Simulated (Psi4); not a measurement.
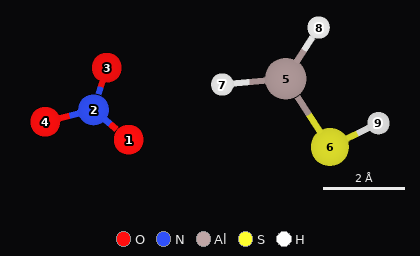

The structure (ball-and-stick view, seen at an oblique angle; atoms are numbered from 1 in the order of the input). Sticks mark near contacts.

**Run report: AlNH₃SO₃ (charge −1), interaction calculation (part 1 of 3)**

System: AlNH₃SO₃, charge −1, SMILES O=[N+]([O-])[O-].[AlH2][SH].
Method: MP2.5/STO-3G, RHF (Psi4 1.11).

### Output
```
Psi4 1.11 release

  //>>>>>>>>>>>>>>>>>>>>>>>>>>>>>>>>>>>//
  //   ManyBody Setup: N-Body Levels 2 //
  //<<<<<<<<<<<<<<<<<<<<<<<<<<<<<<<<<<<//

    Model chemistry "(auto)" (§A):          3
        Number of 1-body computations:      2 (nocp: 0, cp: 2, vmfc_compute: 0)
        Number of 2-body computations:      1 (nocp: 0, cp: 1, vmfc_compute: 0)

    -----------------------------------------------------------------------
                               Psi4 1.11 release

    h
    h
    h

    -----------------------------------------------------------------------

    Memory:     1.5 GiB
    Threads:    1
                ecpint, einsums, f̶o̶r̶t̶e̶, gauxc, gcp, g̶d̶m̶a̶, geometric, g̶p̶u̶_̶d̶f̶c̶c̶,
                i̶n̶t̶e̶g̶r̶a̶t̶o̶r̶x̶x̶, i̶p̶i̶, libefp, m̶d̶i̶, m̶p̶2̶d̶, m̶r̶c̶c̶, ooo,
                o̶p̶e̶n̶f̶e̶r̶m̶i̶o̶n̶p̶s̶i̶4̶, pcmsolver, p̶s̶i̶4̶f̶o̶c̶k̶c̶i̶, p̶s̶i̶x̶a̶s̶,
                p̶y̶e̶i̶n̶s̶u̶m̶s̶, r̶e̶s̶p̶, s̶i̶m̶i̶n̶t̶, s̶n̶s̶m̶p̶2̶,
                v̶2̶r̶d̶m̶_̶c̶a̶s̶s̶c̶f̶

    Information: MP2.5 default algorithm changed to DF in August 2020. Use `set mp_type conv` for previous behavior.
    For method 'MP2.5', SCF Algorithm Type (re)set to DISK_DF.

   => Loading Basis Set <=

    Name: STO-3G
    Role: ORBITAL
    Keyword: BASIS

         ---------------------------------------------------------
                                   SCF
                              RHF Reference
                        1 Threads,   1525 MiB Core
         ---------------------------------------------------------

  ==> Geometry <==

    Molecular point group: c1
    Full point group: C1

    Geometry (in Bohr), charge = 0, multiplicity = 1:

       Center              X                  Y                   Z               Mass
    ------------   -----------------  -----------------  -----------------  -----------------
      Gh(O)           0.558886501604     0.983281194860     2.041603414161    15.994914619570
      Gh(N)          -0.011281664969    -0.006425068827     0.005933740034    14.003074004430
      Gh(O)           0.884278443147    -2.081986861462    -0.573342906464    15.994914619570
      Gh(O)          -1.431864382521     1.105149632690    -1.474213144992    15.994914619570
         AL           4.041916312480    -5.618080181941     6.548883682297    26.981538530000
         S            2.269220925972    -5.852009379012    10.262705744875    31.972071174400
         H            2.371814157323    -4.504218911813     4.342250485600     1.007825032230
         H            6.860990849177    -6.554212709970     6.235604885218     1.007825032230
         H            4.328965710938    -6.847460410119    11.365965651440     1.007825032230

  Running in c1 symmetry.

  Rotational constants: A =      0.18722  B =      0.00808  C =      0.00787 [cm^-1]
  Rotational constants: A =   5612.62596  B =    242.28286  C =    235.97445 [MHz]
  Nuclear repulsion =   73.814741922773933

  Charge       = 0
  Multiplicity = 1
  Electrons    = 32
  Nalpha       = 16
  Nbeta        = 16

  ==> Algorithm <==

  SCF Algorithm Type is DISK_DF.
  DIIS enabled.
  MOM disabled.
  Fractional occupation disabled.
  Guess Type is SAD.
  Energy threshold   = 1.00e-08
  Density threshold  = 1.00e-08
  Integral threshold = 1.00e-12

  ==> Primary Basis <==

  Basis Set: STO-3G
    Blend: STO-3G
    Number of shells: 25
    Number of basis functions: 41
    Number of Cartesian functions: 41
    Spherical Harmonics?: true
    Max angular momentum: 1

   => Loading Basis Set <=

    Name: (STO-3G AUX)
    Role: JKFIT
    Keyword: DF_BASIS_SCF

  ==> Integral Setup <==

  ==> DiskDFJK: Density-Fitted J/K Matrices <==

    J tasked:                  Yes
    K tasked:                  Yes
    wK tasked:                  No
    Integrals threads:           1
    Memory [MiB]:             1144
    Algorithm:                Core
    Integral Cache:           SAVE
    Schwarz Cutoff:          1E-12
    Fitting Condition:       1E-10

   => Auxiliary Basis Set <=

  Basis Set: (STO-3G AUX)
    Blend: DEF2-UNIVERSAL-JKFIT
    Number of shells: 194
    Number of basis functions: 618
    Number of Cartesian functions: 742
    Spherical Harmonics?: true
    Max angular momentum: 4

  Minimum eigenvalue in the overlap matrix is 2.6794300597E-01.
  Reciprocal condition number of the overlap matrix is 1.3876460380E-01.
    Using symmetric orthogonalization.

  ==> Pre-Iterations <==

  SCF Guess: Superposition of Atomic Densities via on-the-fly atomic UHF (no occupation information).

   -------------------------
    Irrep   Nso     Nmo
   -------------------------
     A         41      41
   -------------------------
    Total      41      41
   -------------------------

  ==> Iterations <==

                           Total Energy        Delta E     RMS |[F,P]|

   @DF-RHF iter SAD:  -632.10609861077228   -6.32106e+02   0.00000e+00
   @DF-RHF iter   1:  -633.88657042348541   -1.78047e+00   6.02637e-03 DIIS/ADIIS
   @DF-RHF iter   2:  -633.94386820148168   -5.72978e-02   1.20049e-03 DIIS/ADIIS
   @DF-RHF iter   3:  -633.94579372662463   -1.92553e-03   1.75205e-04 DIIS/ADIIS
   @DF-RHF iter   4:  -633.94589747396753   -1.03747e-04   4.45100e-05 DIIS
   @DF-RHF iter   5:  -633.94590673170546   -9.25774e-06   6.44705e-06 DIIS
   @DF-RHF iter   6:  -633.94590688491849   -1.53213e-07   6.38044e-07 DIIS
   @DF-RHF iter   7:  -633.94590688615369   -1.23521e-09   9.49846e-08 DIIS
   @DF-RHF iter   8:  -633.94590688617757   -2.38742e-11   1.73480e-08 DIIS
   @DF-RHF iter   9:  -633.94590688617916   -1.59162e-12   2.10939e-09 DIIS
  Energy and wave function converged.

  ==> Post-Iterations <==

    Orbital Energies [Eh]
    ---------------------

    Doubly Occupied:

       1A    -90.647353     2A    -57.810824     3A     -8.563859
       4A     -6.195626     5A     -6.193730     6A     -6.191263
       7A     -4.739344     8A     -2.967178     9A     -2.966634
      10A     -2.965289    11A     -0.841088    12A     -0.497406
      13A     -0.418711    14A     -0.349957    15A     -0.283976
      16A     -0.245148

    Virtual:

      17A      0.316271    18A      0.397826    19A      0.472619
      20A      0.520345    21A      0.594866    22A      0.695959
      23A      0.817829    24A      0.819238    25A      1.220219
      26A      1.706922    27A      1.947419    28A      1.947831
      29A      2.560713    30A      2.562029    31A      2.628077
      32A      2.628945    33A      2.667797    34A      3.009339
      35A      3.427264    36A      4.062541    37A      4.063426
      38A     23.894269    39A     31.138410    40A     31.139800
      41A     31.197757

    Final Occupation by Irrep:
              A
    DOCC [    16 ]
    NA   [    16 ]
    NB   [    16 ]

  @DF-RHF Final Energy:  -633.94590688617916

   => Energetics <=

    Nuclear Repulsion Energy =             73.8147419227739334
    One-Electron Energy =               -1031.7665229948304386
    Two-Electron Energy =                 324.0058741858773601
    Total Energy =                       -633.9459068861791593

Computation Completed

Properties will be evaluated at   0.000000,   0.000000,   0.000000 [a0]

Properties computed using the SCF density matrix

 Multipole Moments:

 ------------------------------------------------------------------------------------
     Multipole            Electronic (a.u.)      Nuclear  (a.u.)        Total (a.u.)
 ------------------------------------------------------------------------------------

 L = 1.  Multiply by 2.5417464519 to convert [e a0] to [Debye]
 Dipole X            :       -101.9726171          102.4142176            0.4416005
 Dipole Y            :        184.5068733         -184.5730845           -0.0662111
 Dipole Z            :       -271.6758385          271.2826008           -0.3932377
 Magnitude           :                                                    0.5950049

 ------------------------------------------------------------------------------------

	total time  =          2 seconds =       0.03 minutes
  Constructing Basis Sets for DFOCC...

   => Loading Basis Set <=

    Name: (STO-3G AUX)
    Role: RIFIT
    Keyword: DF_BASIS_CC

  Module DFOCC Options:
  ----------------------------------------------------------------------------
  ACTIVE                        => (empty)
  BASIS_RELATIVISTIC            => (empty)
  BENCH                         => (empty)
  CC_DIIS_MAX_VECS              => (empty)
  CC_DIIS_MIN_VECS              => (empty)
  CC_LAMBDA                     => (empty)
  CC_MAXITER                    => (empty)
  CC_TYPE                       => (empty)
  CHOLESKY                      => FALSE           !
  CHOLESKY_TOLERANCE            => (empty)
  CI_TYPE                       => (empty)
  COMPUT_S2                     => (empty)
  CUBEPROP_BASIS_FUNCTIONS      => (empty)
  CUBEPROP_FILEPATH             => (empty)
  CUBEPROP_ISOCONTOUR_THRESHOLD => (empty)
  CUBEPROP_ORBITALS             => (empty)
  CUBEPROP_TASKS                => (empty)
  CUBIC_BASIS_TOLERANCE         => (empty)
  CUBIC_BLOCK_MAX_POINTS        => (empty)
  CUBIC_GRID_OVERAGE            => (empty)
  CUBIC_GRID_SPACING            => (empty)
  CUTOFF                        => (empty)
  DDX                           => (empty)
  DEBUG                         => (empty)
  DERTYPE                       => (empty)
  DF_BASIS_CC                   => (empty)
  DIE_IF_NOT_CONVERGED          => (empty)
  DKH_ORDER                     => (empty)
  DOCC                          => (empty)
  DO_DIIS                       => (empty)
  DO_LEVEL_SHIFT                => (empty)
  DO_SCS                        => FALSE           !
  DO_SOS                        => FALSE           !
  E3_SCALE                      => (empty)
  EKT_IP                        => (empty)
  EXTERNAL_POTENTIAL_SYMMETRY   => (empty)
  E_CONVERGENCE                 => 1e-06           !
  FREEZE_CORE                   => TRUE            !
  FREEZE_CORE_POLICY            => (empty)
  FROZEN_DOCC                   => (empty)
  FROZEN_UOCC                   => (empty)
  HESS_TYPE                     => (empty)
  INTEGRAL_CUTOFF               => (empty)
  INTEGRAL_PACKAGE              => (empty)
  LEVEL_SHIFT                   => (empty)
  LINEQ_SOLVER                  => (empty)
  LITERAL_CFOUR                 => (empty)
  LS_THC_BASIS_TOLERANCE        => (empty)
  LS_THC_DF                     => (empty)
  LS_THC_PRUNING_SCHEME         => (empty)
  LS_THC_RADIAL_POINTS          => (empty)
  LS_THC_SPHERICAL_POINTS       => (empty)
  LS_THC_S_EPSILON              => (empty)
  LS_THC_WEIGHTS_TOLERANCE      => (empty)
  MAT_NUM_COLUMN_PRINT          => (empty)
  MAX_MOGRAD_CONVERGENCE        => (empty)
  MAX_RADIAL_MOMENT             => (empty)
  MBIS_D_CONVERGENCE            => (empty)
  MBIS_MAXITER                  => (empty)
  MBIS_PRUNING_SCHEME           => (empty)
  MBIS_RADIAL_POINTS            => (empty)
  MBIS_SPHERICAL_POINTS         => (empty)
  MOLDEN_WITH_VIRTUAL           => (empty)
  MOLDEN_WRITE                  => (empty)
  MO_DIIS_NUM_VECS              => (empty)
  MO_MAXITER                    => (empty)
  MO_STEP_MAX                   => (empty)
  MP2_AMP_TYPE                  => (empty)
  MP2_OS_SCALE                  => (empty)
  MP2_SOS_SCALE                 => (empty)
  MP2_SOS_SCALE2                => (empty)
  MP2_SS_SCALE                  => (empty)
  MP2_TYPE                      => (empty)
  MP_TYPE                       => (empty)
  NAT_ORBS                      => FALSE           !
  NUM_FROZEN_DOCC               => (empty)
  NUM_FROZEN_UOCC               => (empty)
  NUM_GPUS                      => (empty)
  OCC_ORBS_PRINT                => (empty)
  OEPROP                        => (empty)
  OO_SCALE                      => (empty)
  OPT_METHOD                    => (empty)
  ORBITAL_OPTIMIZER_PACKAGE     => (empty)
  ORB_OPT                       => FALSE           !
  ORB_RESP_SOLVER               => (empty)
  ORTH_TYPE                     => (empty)
  PARENT_SYMMETRY               => (empty)
  PCG_BETA_TYPE                 => (empty)
  PCG_CONVERGENCE               => (empty)
  PCG_MAXITER                   => (empty)
  PCM                           => (empty)
  PE                            => (empty)
  PPL_TYPE                      => (empty)
  PRINT                         => (empty)
  PRINT_NOONS                   => (empty)
  PROPERTIES                    => (empty)
  PROPERTIES_ORIGIN             => (empty)
  PUREAM                        => (empty)
  QCHF                          => (empty)
  QC_MODULE                     => (empty)
  RAS1                          => (empty)
  RAS2                          => (empty)
  RAS3                          => (empty)
  RAS4                          => (empty)
  READ_SCF_3INDEX               => (empty)
  REGULARIZATION                => (empty)
  REG_PARAM                     => (empty)
  RELATIVISTIC                  => (empty)
  REMP_A                        => (empty)
  RESTRICTED_DOCC               => (empty)
  RESTRICTED_UOCC               => (empty)
  RMS_MOGRAD_CONVERGENCE        => (empty)
  R_CONVERGENCE                 => (empty)
  SCF_TYPE                      => DISK_DF         !
  SCREENING                     => (empty)
  SCS_TYPE                      => (empty)
  SOCC                          => (empty)
  SOS_TYPE                      => (empty)
  TRIPLES_IABC_TYPE             => (empty)
  WFN                           => (empty)
  WFN_TYPE                      => DF-OMP2.5       !
  WRITER_FILE_LABEL             => (empty)
  ZORA_BASIS_TOLERANCE          => (empty)
  ZORA_NR_DEBUG                 => (empty)
  ZORA_PRUNING_SCHEME           => (empty)
  ZORA_RADIAL_POINTS            => (empty)
  ZORA_SPHERICAL_POINTS         => (empty)

	For this residual convergence, default PCG convergence is:     1.00e-07
	For this energy convergence, default residual convergence is:     3.16e-07
```

The Psi4 run behind this (9 atoms in its input) needed 7.5 s of wall time on one thread of AMD EPYC 7B13 (Zen 3). Launch command: `psi4 -i input.dat -o output.dat -n 1`. The host was shared with other jobs.
